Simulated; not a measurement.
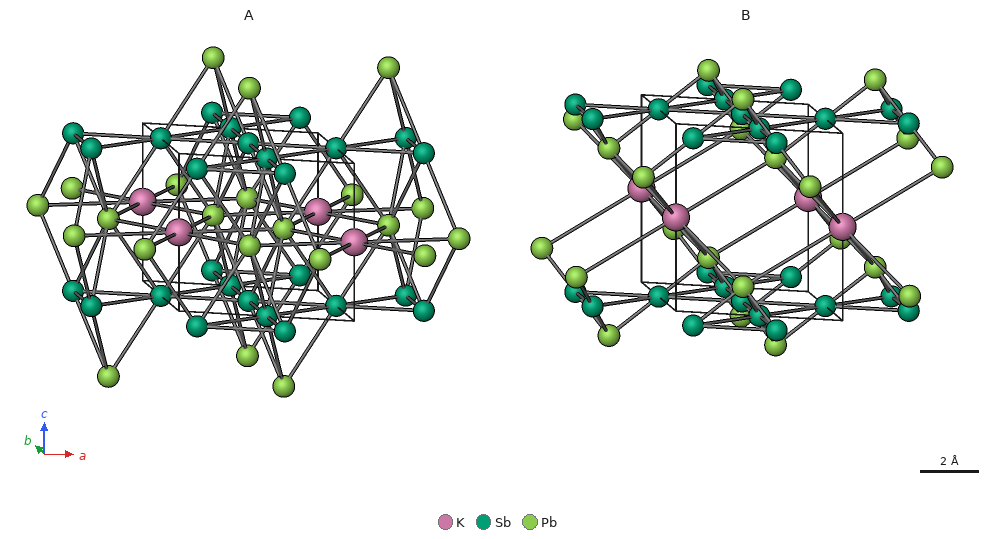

Two geometries of crystalline KSb$_{3}$Pb$_{2}$ (built on the CsCu3O2-164 type type), drawn at one scale. One is the start of a relaxation, the other its converged end. The picture is a ball-and-stick view of the cell of the calculation, seen slightly off an axis.

Theory: DFT, PBEsol, plane waves, PAW. Set-up: plane-wave cutoff 420 eV; k-point mesh 6 × 6 × 4; occupations fermi dirac; smearing width 0.03 eV; no spin polarisation; cell and atoms relaxed; force threshold 0.01 eV/Å; at most 120 steps.

Question: Which geometry has the lower energy?

Answer: Structure A is the relaxed one. The largest moves relative to the cell, 1.66 Å, are those of Pb atoms. K and Sb stay in place. The volume changes by −6.9 %, with a = b 6.080 → 6.398 Å (+5.2 %), c 6.567 → 5.524 Å (−15.9 %). Near-neighbour distances that change, for instance: Pb–Sb 5.546 → 3.323 Å, Pb–Sb 2.188 → 3.322 Å, K–Pb 4.029 → 3.694 Å, Sb–Sb 3.040 → 3.199 Å. Among the angles between lasting bonds that change: K–Pb–Sb 172.7° → 123.8°, Sb–Pb–Sb 88.0° → 57.6°, Pb–K–Pb 98.0° → 120.0°. The space group (tolerance 0.01 Å) goes from P-3m1 (No. 164) to P6/mmm (No. 191). The energy falls by 25.683 eV per cell of the calculation in 13 accepted moves (14 points after the start). The largest force component goes from 28 to 0.0016 eV/Å. The pressure goes from 54.40 to −0.04 GPa. At 1 point the geometry stayed and the basis and grid were re-selected for the new cell (energy shift of 0.6 meV per cell of the calculation at most each time).

The PBEsol relaxation behind this (6 atoms in its input) needed 1.7 min (wall time) on 2 threads of Arm Neoverse V2, with a peak memory of 0.65 GiB. Launch command: `dft run input.yaml --threads 2 --pin off --max-ram 2211MiB --backend cpu --events-out ev --progress --plain --runs-dir out`. The host was shared, and the program was a development build.
